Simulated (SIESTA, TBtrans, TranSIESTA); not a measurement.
# 11 atomic layers of InAs(001), As-terminated, between W(100) leads (relaxed at zero bias, lead layers held): electron transport, part 3 of 4

Which level of theory is enough for the transmission of 11 atomic layers of InAs(001), As-terminated, between W(100) leads (relaxed at zero bias, lead layers held)? The current runs along the third cell vector; the first and last atoms are layers of the leads.

SIESTA 5.4.2, TranSIESTA 5.4.2 and TBtrans 5.4.2; PBE, numerical atomic orbitals (DZP), PseudoDojo norm-conserving files converted to PSML; other levels are named step by step (the session's first sound run).

So far. Step 4 (Self-consistent junction, 0 V): The cycle met its tolerances with 300 electrons missing, so this case is not a sound solution and its transmission is not used. The charge balance is the check that shows it. Step 5 (The junction at zero bias, case periodic cell): Counted from each run's Fermi level, the end layer's on-site energies lie 0.046 eV from those of the bulk electrode, a small step on average.

### Step 6. Transmission at zero bias

This step: PBE, numerical atomic orbitals (DZP), PseudoDojo norm-conserving files converted to PSML; Hamiltonian of the periodic cell between leads' self-energies (TBtrans 5.4.2).

T(E) comes from the Green function of the saved Hamiltonian with both leads attached, energy by energy.

TBT.fdf reads:

```
TS.Voltage 0 eV
TBT.HS DEV.TSHS
%block TBT.k
  12 0 0 0.0
  0 12 0 0.0
  0 0 1 0.0
%endblock TBT.k
%block TBT.Contour.line
  from -0.62 eV to 0.62 eV
  delta 0.04 eV
  method mid-rule
%endblock TBT.Contour.line
TBT.T.Bulk true
TBT.DOS.Gf true
TBT.T.Eig 0
TBT.Elecs.Eta 0.0001 eV
%include DEV.fdf
```

Launch:

```sh
$ OMP_NUM_THREADS=1 mpirun -n 4 tbtrans TBT.fdf > periodic.tbt0.out
```

The log of the run:

```text
[set-up: chosen lines alone; mixer, timer, moment and ruler lines and repeats of a warning are left out throughout]
                           *  WELCOME TO TBtrans  *
reinit: Reading from file TBT.fdf
reinit: System Label: DEV
tbt: Number of transport k-points = 74
tbt: Electronic temperature (reference)             =  300.0000 K
tbt: No applied bias
tbt:           >> Electrodes <<
tbt: >> Left
tbt:   Chemical shift                               =    0.000000 eV
tbt:   Electronic temperature                       =  300.000000 K
tbt:   Electrode self-energy imaginary Eta          =  0.1000E-03 eV
tbt: >> Right
tbt:   Chemical shift                               =    0.000000 eV
tbt:   Electronic temperature                       =  300.000000 K
tbt:   Electrode self-energy imaginary Eta          =  0.1000E-03 eV
ts:              >> TBtrans contour <<
 Left principal cell is perfect!
 Right principal cell is perfect!
Region (21): [A]-device
  [ 9 -- 29 ]
  [ 1 -- 8 ]
  [ 9 -- 14 ]
  [ 30 -- 37 ]
  [ 22 -- 29 ]
Region (4): [TRI] device region
tbt: [memory] sum of electrode and sparse: 21.348 MB
tbt: Estimated file size of DEV.TBT.nc: 6.092 MB
[...]
Currents (ensure entire Fermi function window):
Left -> Right, V [V] / I [A]:  0.00000     V /  0.00000     A
Left -> Right, V [V] / P [W]:  0.00000     V /  0.00000     W
```

Elapsed: 3.4 min, on 4 MPI ranks of Arm Neoverse V2, shared host; peak memory 0.27 GiB.

This step gave:

```
transmission at the Fermi level : 0.08685
open channels of the lead       : 2.568
conductance                     : 0.08738 G₀
conductance per area            : 3.35e13 S/m²
```

One spin. The transmission by energy, zero at the Fermi level:

| energy (eV) | transmission |
| --- | --- |
| -0.600 | 0.00671 |
| -0.520 | 0.0279 |
| -0.440 | 0.0404 |
| -0.400 | 0.0298 |
| -0.320 | 0.0526 |
| -0.240 | 0.0473 |
| -0.160 | 0.0691 |
| -0.120 | 0.0904 |
| -0.040 | 0.107 |
| 0.000 | 0.0869 |
| 0.040 | 0.0939 |
| 0.120 | 0.0418 |
| 0.160 | 0.0543 |
| 0.240 | 0.0420 |
| 0.320 | 0.0174 |
| 0.400 | 0.0268 |
| 0.440 | 0.0454 |
| 0.520 | 0.0439 |
| 0.560 | 0.0558 |
| 0.600 | 0.0430 |

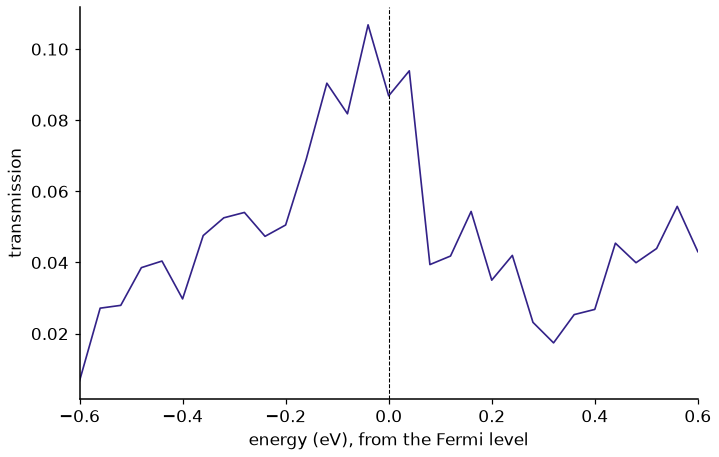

Transmission, plotted against energy.

At the mean Fermi level; k in fractions of b1, b2. Transmission by k, the first 40 of 74 rows:

| k1 | k2 | weight | t |
| --- | --- | --- | --- |
| -0.4167 | 0 | 0.01389 | 0.1657 |
| -0.3333 | 0 | 0.01389 | 0.06779 |
| -0.25 | 0 | 0.01389 | 0.3785 |
| -0.1667 | 0 | 0.01389 | 0.09503 |
| -0.08333 | 0 | 0.01389 | 0.01087 |
| 0 | 0 | 0.006944 | 1.03e-4 |
| 0.5 | 0 | 0.006944 | 6.57e-8 |
| -0.4167 | 0.08333 | 0.01389 | 0.04973 |
| -0.3333 | 0.08333 | 0.01389 | 0.01933 |
| -0.25 | 0.08333 | 0.01389 | 0.3313 |
| -0.1667 | 0.08333 | 0.01389 | 0.4471 |
| -0.08333 | 0.08333 | 0.01389 | 0.1268 |
| 0 | 0.08333 | 0.01389 | 0.01205 |
| 0.08333 | 0.08333 | 0.01389 | 0.1268 |
| 0.1667 | 0.08333 | 0.01389 | 0.4471 |
| 0.25 | 0.08333 | 0.01389 | 0.3313 |
| 0.3333 | 0.08333 | 0.01389 | 0.01933 |
| 0.4167 | 0.08333 | 0.01389 | 0.04973 |
| 0.5 | 0.08333 | 0.01389 | 9.20e-9 |
| -0.4167 | 0.1667 | 0.01389 | 7.84e-4 |
| -0.3333 | 0.1667 | 0.01389 | 3.32e-6 |
| -0.25 | 0.1667 | 0.01389 | 3.83e-5 |
| -0.1667 | 0.1667 | 0.01389 | 0.2846 |
| -0.08333 | 0.1667 | 0.01389 | 0.5603 |
| 0 | 0.1667 | 0.01389 | 0.1059 |
| 0.08333 | 0.1667 | 0.01389 | 0.5603 |
| 0.1667 | 0.1667 | 0.01389 | 0.2846 |
| 0.25 | 0.1667 | 0.01389 | 3.83e-5 |
| 0.3333 | 0.1667 | 0.01389 | 3.32e-6 |
| 0.4167 | 0.1667 | 0.01389 | 7.84e-4 |
| 0.5 | 0.1667 | 0.01389 | 1.72e-11 |
| -0.4167 | 0.25 | 0.01389 | 1.15e-4 |
| -0.3333 | 0.25 | 0.01389 | 2.01e-5 |
| -0.25 | 0.25 | 0.01389 | 3.31e-6 |
| -0.1667 | 0.25 | 0.01389 | 4.38e-5 |
| -0.08333 | 0.25 | 0.01389 | 0.4445 |
| 0 | 0.25 | 0.01389 | 0.4342 |
| 0.08333 | 0.25 | 0.01389 | 0.4445 |
| 0.1667 | 0.25 | 0.01389 | 4.38e-5 |
| 0.25 | 0.25 | 0.01389 | 3.31e-6 |

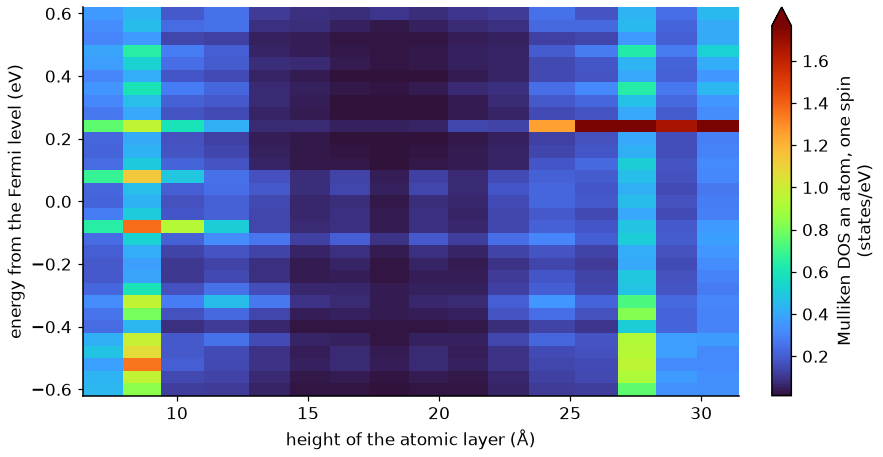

Mulliken DOS an atom, one spin over height of the atomic layer and energy from the Fermi level.

One spin. Table of open channels of the lead by energy, zero at the Fermi level:

| energy (eV) | open channels of the lead |
| --- | --- |
| -0.600 | 2.43 |
| -0.520 | 2.49 |
| -0.440 | 2.35 |
| -0.400 | 2.29 |
| -0.320 | 2.24 |
| -0.240 | 2.29 |
| -0.160 | 2.37 |
| -0.120 | 2.32 |
| -0.040 | 2.33 |
| 0.000 | 2.57 |
| 0.040 | 2.60 |
| 0.120 | 2.68 |
| 0.160 | 2.85 |
| 0.240 | 2.93 |
| 0.320 | 3.21 |
| 0.400 | 3.37 |
| 0.440 | 3.60 |
| 0.520 | 3.62 |
| 0.600 | 3.73 |

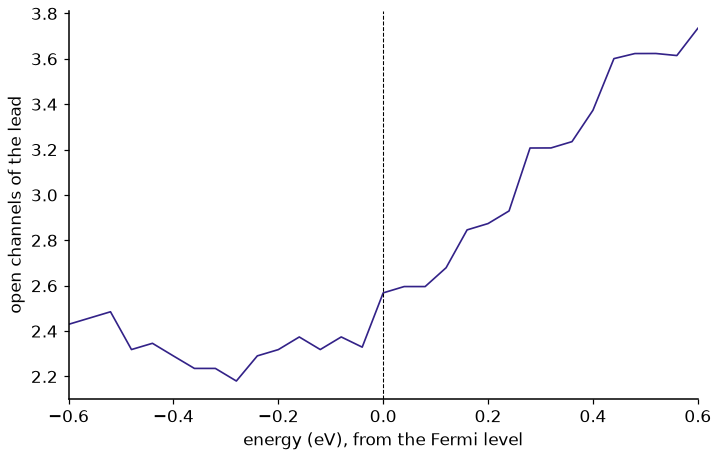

Open channels of the lead, plotted against energy.

One spin; device region. Table of density of states, device by energy, zero at the Fermi level; read off at these points:

| energy (eV) | density of states, device (states/eV) |
| --- | --- |
| -0.600 | 6.09 |
| -0.520 | 7.76 |
| -0.400 | 4.09 |
| -0.320 | 7.21 |
| -0.240 | 4.02 |
| -0.120 | 5.97 |
| -0.080 | 8.55 |
| -0.040 | 4.59 |
| 0.000 | 4.52 |
| 0.040 | 4.77 |
| 0.080 | 7.43 |
| 0.120 | 4.53 |
| 0.240 | 20.6 |
| 0.320 | 4.74 |
| 0.400 | 4.27 |
| 0.520 | 4.07 |
| 0.600 | 5.37 |

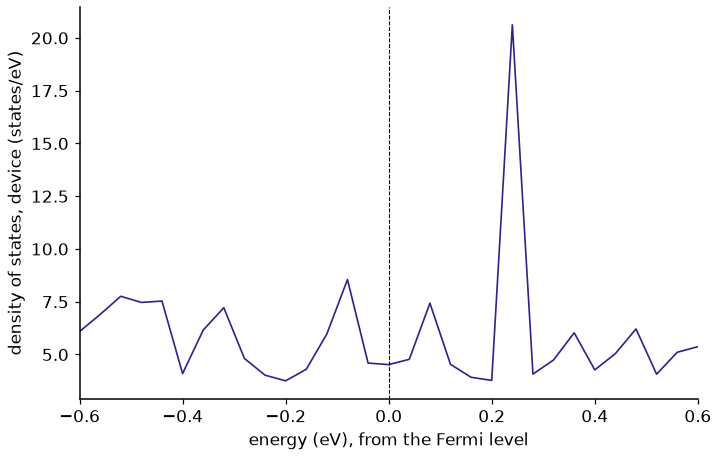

Density of states, device, plotted against energy.

The conductance is 0.0874 G0. By hand: With G0 = 2e²/h = 77.48 µS, G = 0.0874 × 77.48 µS = 6.77 µS, a resistance of 148 kΩ a cell. Per area that is a resistance of 0.0299 Ω µm².

### Step 7. The junction at zero bias, case basis SZP, periodic cell

This step: PBE, numerical atomic orbitals (SZP), PseudoDojo norm-conserving files converted to PSML; periodic run of the junction (SIESTA 5.4.2).

Changed here: basis SZP, periodic cell. A smaller basis is cheaper as a rule and a larger one more complete; the conductance shows what that is worth. The electrode was run again at this level first.

DEV.fdf reads:

```
SystemLabel DEV
NumberOfAtoms 37
NumberOfSpecies 3
%block ChemicalSpeciesLabel
  1 74 W
  2 33 As
  3 49 In
%endblock ChemicalSpeciesLabel
LatticeConstant 1.0 Ang
%block LatticeVectors
  4.497199 0.000000 0.000000
  0.000000 4.497199 0.000000
  0.000000 0.000000 37.803423
%endblock LatticeVectors
AtomicCoordinatesFormat Ang
%block AtomicCoordinatesAndAtomicSpecies
  0.000000 0.000000 0.795000 1
  2.248600 2.248600 0.795000 1
  2.248600 0.000000 2.385000 1
  0.000000 2.248600 2.385000 1
  0.000000 0.000000 3.975000 1
  2.248600 2.248600 3.975000 1
  2.248600 0.000000 5.565000 1
  0.000000 2.248600 5.565000 1
  0.000000 0.000000 7.121205 1
  2.248600 2.248600 7.201257 1
  2.248600 0.000000 8.709206 1
  0.000000 2.248600 8.666189 1
  0.000001 0.000000 10.086849 2
  2.248600 0.000000 11.980800 3
  2.248600 2.248600 13.552008 2
  0.000001 2.248599 15.101277 3
  0.000000 0.000000 16.608652 2
  2.248600 0.000000 18.106351 3
  2.248600 2.248600 19.604345 2
  0.000000 2.248600 21.110671 3
  0.000000 0.000000 22.657815 2
  2.248600 0.000000 24.224043 3
  2.248601 2.248600 26.113516 2
  2.248600 0.000001 27.496514 1
  0.000001 2.248600 27.538935 1
  0.000001 0.000001 29.006285 1
  2.248600 2.248600 29.086303 1
  2.248600 0.000001 30.645460 1
  0.000001 2.248600 30.646117 1
  0.000000 0.000000 32.238423 1
  2.248600 2.248600 32.238423 1
  2.248600 0.000000 33.828423 1
  0.000000 2.248600 33.828423 1
  0.000000 0.000000 35.418423 1
  2.248600 2.248600 35.418423 1
  2.248600 0.000000 37.008423 1
  0.000000 2.248600 37.008423 1
%endblock AtomicCoordinatesAndAtomicSpecies
XC.Functional GGA
XC.Authors PBE
PAO.BasisSize SZP
PAO.EnergyShift 0.01 Ry
PAO.SplitNorm 0.15
Mesh.Cutoff 300 Ry
ElectronicTemperature 300 K
Spin non-polarized
MaxSCFIterations 200
SCF.MustConverge true
SCF.DM.Tolerance 0.0001
SCF.H.Tolerance 0.001 eV
SCF.Mixer.Method Pulay
SCF.Mixer.Weight 0.05
SCF.Mixer.History 10
WriteMullikenPop 1
%block kgrid.MonkhorstPack
  6 0 0 0.0
  0 6 0 0.0
  0 0 2 0.0
%endblock kgrid.MonkhorstPack
%block TS.Elecs
  Left
  Right
%endblock TS.Elecs
%block TS.Elec.Left
  HS ELEC.TSHS
  DM-init bulk
  chemical-potential Left
  semi-inf-direction -A3
  electrode-position 1
  bulk true
  Eta 0.0001 eV
  Out-of-core true
  tbt.Out-of-core false
%endblock TS.Elec.Left
%block TS.Elec.Right
  HS ELEC.TSHS
  DM-init bulk
  chemical-potential Right
  semi-inf-direction +A3
  electrode-position end -1
  bulk true
  Eta 0.0001 eV
  Out-of-core true
  tbt.Out-of-core false
%endblock TS.Elec.Right
%block TS.ChemPots
  Left
  Right
%endblock TS.ChemPots
%block TS.ChemPot.Left
  mu V/2
  contour.eq
    begin
      C-Left
      T-Left
    end
%endblock TS.ChemPot.Left
%block TS.Contour.C-Left
  part circle
  from -100.0 eV + V/2 to -10 kT + V/2
  points 40
  method g-legendre
%endblock TS.Contour.C-Left
%block TS.Contour.T-Left
  part tail
  from prev to inf
  points 10
  method g-fermi
%endblock TS.Contour.T-Left
%block TS.ChemPot.Right
  mu -V/2
  contour.eq
    begin
      C-Right
      T-Right
    end
%endblock TS.ChemPot.Right
%block TS.Contour.C-Right
  part circle
  from -100.0 eV - V/2 to -10 kT - V/2
  points 40
  method g-legendre
%endblock TS.Contour.C-Right
%block TS.Contour.T-Right
  part tail
  from prev to inf
  points 10
  method g-fermi
%endblock TS.Contour.T-Right
TS.Elecs.Neglect.Principal true
TS.Contours.Eq.Pole 2.5 eV
%block TS.Contours.nEq
  neq
%endblock TS.Contours.nEq
%block TS.Contour.nEq.neq
  part line
  from -|V|/2 - 5 kT to |V|/2 + 5 kT
  delta 0.02 eV
  method mid-rule
%endblock TS.Contour.nEq.neq
Diag.ParallelOverK true
SaveElectrostaticPotential true
DM.UseSaveDM true
SolutionMethod diagon
TS.HS.Save true
```

Launch:

```sh
$ OMP_NUM_THREADS=1 mpirun -n 4 siesta DEV.fdf > szp.scf0.out
```

The log of the run:

```text
[...]
initatomlists: Number of atoms, orbitals, and projectors:     37   492  1030
siesta: k-grid: Number of k-points = 46
Attempting to read DM from file... Failed...
InitMesh: MESH = 48 x 48 x 400 = 921600
[...]
iscf     Eharris(eV)        E_KS(eV)     FreeEng(eV)     dDmax    Ef(eV) dHmax(eV)
[...]
scf:   24   -79981.836879   -79981.836877   -79981.863073  0.000019 -3.282387  0.001852
   scf:   25   -79981.836888   -79981.836883   -79981.863075  0.000056 -3.282326  0.002000
   scf:   26   -79981.836891   -79981.836887   -79981.863075  0.000024 -3.282297  0.001220
   scf:   27   -79981.836895   -79981.836891   -79981.863075  0.000033 -3.282258  0.000619
[...]
SCF Convergence by DM+H criterion
max |DM_out - DM_in|         :     0.0000329769
max |H_out - H_in|      (eV) :     0.0006188064
SCF cycle converged after 27 iterations
siesta:         Total =  -79981.836891
siesta:         Fermi =      -3.282258
Job completed
```

It took 2.9 min on 4 MPI ranks; peak memory 1.4 GiB.

Counted from each run's Fermi level, the end layer's on-site energies lie 0.043 eV from those of the bulk electrode, a small step on average.

### Step 8. T(E) at 0 V

This step: PBE, numerical atomic orbitals (SZP), PseudoDojo norm-conserving files converted to PSML; Hamiltonian of the periodic cell between leads' self-energies (TBtrans 5.4.2).

TBT.fdf is that of step 6.

Launch:

```sh
$ OMP_NUM_THREADS=1 mpirun -n 4 tbtrans TBT.fdf > szp.tbt0.out
```

The log of the run:

```text
[set-up: chosen lines alone; mixer, timer, moment and ruler lines and repeats of a warning are left out throughout]
                           *  WELCOME TO TBtrans  *
reinit: Reading from file TBT.fdf
reinit: System Label: DEV
tbt: Number of transport k-points = 74
tbt: Electronic temperature (reference)             =  300.0000 K
tbt: No applied bias
tbt:           >> Electrodes <<
tbt: >> Left
tbt:   Chemical shift                               =    0.000000 eV
tbt:   Electronic temperature                       =  300.000000 K
[...]
tbt:   Electronic temperature                       =  300.000000 K
tbt:   Electrode self-energy imaginary Eta          =  0.1000E-03 eV
ts:              >> TBtrans contour <<
 Left principal cell is perfect!
 Right principal cell is perfect!
Region (21): [A]-device
  [ 9 -- 29 ]
  [ 1 -- 8 ]
  [ 9 -- 14 ]
  [ 30 -- 37 ]
  [ 22 -- 29 ]
Region (4): [TRI] device region
tbt: [memory] sum of electrode and sparse: 11.685 MB
tbt: Estimated file size of DEV.TBT.nc: 4.340 MB
[...]
Currents (ensure entire Fermi function window):
Left -> Right, V [V] / I [A]:  0.00000     V /  0.00000     A
Left -> Right, V [V] / P [W]:  0.00000     V /  0.00000     W
```

It took 67 s on 4 MPI ranks; peak memory 0.23 GiB.

One spin. The transmission by energy, zero at the Fermi level:

| energy (eV) | transmission |
| --- | --- |
| -0.600 | 0.00930 |
| -0.480 | 0.0620 |
| -0.320 | 0.0485 |
| -0.200 | 0.0546 |
| -0.080 | 0.0856 |
| -0.040 | 0.106 |
| 0.000 | 0.106 |
| 0.080 | 0.0348 |
| 0.200 | 0.0146 |
| 0.320 | 0.0137 |
| 0.480 | 0.0210 |
| 0.600 | 0.0536 |

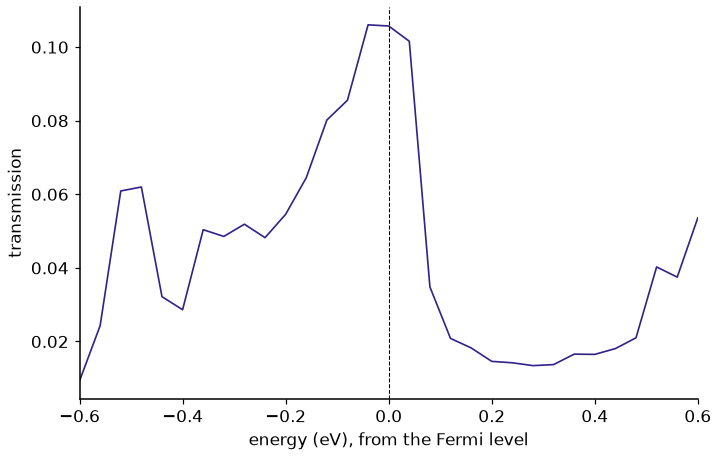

Transmission, plotted against energy.

The conductance is 0.0947 G0, 8.4 % over that of the case periodic cell. That is a thermal mean; T at the Fermi level itself gives 0.106 G0, and T(E) is not smooth near it. Per area that is a resistance of 0.0276 Ω µm².

### Step 9. Self-consistent junction, 0 V, case functional LDA, periodic cell

This step: LDA, numerical atomic orbitals (DZP), PseudoDojo norm-conserving files converted to PSML; periodic run of the junction (SIESTA 5.4.2).

Changed here: functional LDA, periodic cell. The functional moves the levels of the channel against the Fermi level. The electrode was run again at this level first.

Changes to DEV.fdf since step 7:

```diff
@@ -54,5 +54,5 @@
 %endblock AtomicCoordinatesAndAtomicSpecies
-XC.Functional GGA
-XC.Authors PBE
-PAO.BasisSize SZP
+XC.Functional LDA
+XC.Authors PW92
+PAO.BasisSize DZP
 PAO.EnergyShift 0.01 Ry
```

Launch:

```sh
$ OMP_NUM_THREADS=1 mpirun -n 4 siesta DEV.fdf > lda.scf0.out
```

The log of the run:

```text
[...]
initatomlists: Number of atoms, orbitals, and projectors:     37   692  1030
siesta: k-grid: Number of k-points = 46
Attempting to read DM from file... Failed...
InitMesh: MESH = 48 x 48 x 400 = 921600
[...]
iscf     Eharris(eV)        E_KS(eV)     FreeEng(eV)     dDmax    Ef(eV) dHmax(eV)
[...]
scf:   27   -79994.094051   -79994.094050   -79994.127781  0.000020 -3.588184  0.001251
   scf:   28   -79994.094051   -79994.094051   -79994.127781  0.000005 -3.588181  0.001206
   scf:   29   -79994.094051   -79994.094051   -79994.127782  0.000009 -3.588182  0.001142
   scf:   30   -79994.094048   -79994.094049   -79994.127782  0.000022 -3.588167  0.000924
[...]
SCF Convergence by DM+H criterion
max |DM_out - DM_in|         :     0.0000223521
max |H_out - H_in|      (eV) :     0.0009242567
SCF cycle converged after 30 iterations
siesta:         Total =  -79994.094049
siesta:         Fermi =      -3.588167
Job completed
```

Run time: 7.3 min. Hardware: 4 MPI ranks; peak memory 1.8 GiB.

Counted from each run's Fermi level, the end layer's on-site energies lie 0.044 eV from those of the bulk electrode, a small step on average. The largest force on an atom between the electrode layers is 0.53 eV/Å.

### Step 10. Transmission at zero bias

This step: LDA, numerical atomic orbitals (DZP), PseudoDojo norm-conserving files converted to PSML; Hamiltonian of the periodic cell between leads' self-energies (TBtrans 5.4.2).

TBT.fdf is that of step 8.

Launch:

```sh
$ OMP_NUM_THREADS=1 mpirun -n 4 tbtrans TBT.fdf > lda.tbt0.out
```

The log of the run:

```text
[set-up: chosen lines alone; mixer, timer, moment and ruler lines and repeats of a warning are left out throughout]
                           *  WELCOME TO TBtrans  *
reinit: Reading from file TBT.fdf
reinit: System Label: DEV
tbt: Number of transport k-points = 74
tbt: Electronic temperature (reference)             =  300.0000 K
tbt: No applied bias
tbt:           >> Electrodes <<
tbt: >> Left
tbt:   Chemical shift                               =    0.000000 eV
tbt:   Electronic temperature                       =  300.000000 K
[...]
tbt:   Electronic temperature                       =  300.000000 K
tbt:   Electrode self-energy imaginary Eta          =  0.1000E-03 eV
ts:              >> TBtrans contour <<
 Left principal cell is perfect!
 Right principal cell is perfect!
Region (21): [A]-device
  [ 9 -- 29 ]
  [ 1 -- 8 ]
  [ 9 -- 14 ]
  [ 30 -- 37 ]
  [ 22 -- 29 ]
Region (4): [TRI] device region
tbt: [memory] sum of electrode and sparse: 21.229 MB
tbt: Estimated file size of DEV.TBT.nc: 6.092 MB
[...]
Currents (ensure entire Fermi function window):
Left -> Right, V [V] / I [A]:  0.00000     V /  0.00000     A
Left -> Right, V [V] / P [W]:  0.00000     V /  0.00000     W
```

The job ended after 3.3 min (4 MPI ranks; peak memory 0.27 GiB).

One spin. The transmission by energy, zero at the Fermi level:

| energy (eV) | transmission |
| --- | --- |
| -0.600 | 0.0136 |
| -0.480 | 0.0658 |
| -0.320 | 0.0574 |
| -0.200 | 0.0498 |
| -0.080 | 0.0838 |
| -0.040 | 0.111 |
| 0.000 | 0.0858 |
| 0.080 | 0.0763 |
| 0.200 | 0.0380 |
| 0.320 | 0.0274 |
| 0.480 | 0.0584 |
| 0.600 | 0.0744 |

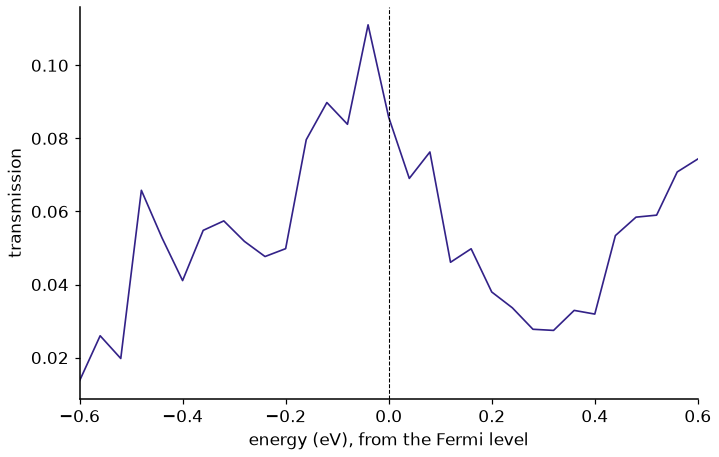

Transmission, plotted against energy.

The conductance is 0.0856 G0, 2.1 % under that of the case periodic cell. Per area that is a resistance of 0.0305 Ω µm².

### Step 11. The junction at zero bias

This step: PBE, numerical atomic orbitals (DZP), PseudoDojo norm-conserving files converted to PSML; periodic run of the junction (SIESTA 5.4.2).

 The transverse mesh named in this case acts in the transmission step alone.

Changes to DEV.fdf since step 9:

```diff
@@ -54,4 +54,4 @@
 %endblock AtomicCoordinatesAndAtomicSpecies
-XC.Functional LDA
-XC.Authors PW92
+XC.Functional GGA
+XC.Authors PBE
 PAO.BasisSize DZP
```

Launch:

```sh
$ OMP_NUM_THREADS=1 mpirun -n 4 siesta DEV.fdf > dense.scf0.out
```

The log of the run:

```text
[...]
initatomlists: Number of atoms, orbitals, and projectors:     37   692  1030
siesta: k-grid: Number of k-points = 46
Attempting to read DM from file... Failed...
InitMesh: MESH = 48 x 48 x 400 = 921600
[...]
iscf     Eharris(eV)        E_KS(eV)     FreeEng(eV)     dDmax    Ef(eV) dHmax(eV)
[...]
scf:   26   -79987.874133   -79987.874128   -79987.905235  0.000066 -3.311212  0.001969
   scf:   27   -79987.874133   -79987.874130   -79987.905235  0.000037 -3.311179  0.001452
   scf:   28   -79987.874139   -79987.874135   -79987.905236  0.000061 -3.311135  0.001049
   scf:   29   -79987.874139   -79987.874137   -79987.905236  0.000040 -3.311109  0.000652
[...]
SCF Convergence by DM+H criterion
max |DM_out - DM_in|         :     0.0000400403
max |H_out - H_in|      (eV) :     0.0006518489
SCF cycle converged after 29 iterations
siesta:         Total =  -79987.874137
siesta:         Fermi =      -3.311109
Job completed
```

It took 7.5 min on 4 MPI ranks; peak memory 1.8 GiB.

Counted from each run's Fermi level, the end layer's on-site energies lie 0.046 eV from those of the bulk electrode, a small step on average.

[end of part 3 of 4]

[Logs are printed without paths, hosts, clocks, repeated set-up lines and the standing remarks that a program may print on its own settings, such as how far it seeks lower states.]

[Hosts, paths, dates, database ids (printed as entryN), source tags and the programs' standing remarks are cut or masked in the printed files.]

[The hand estimate by Mott's formula is printed only where it lies within 25 % of the full integral.]
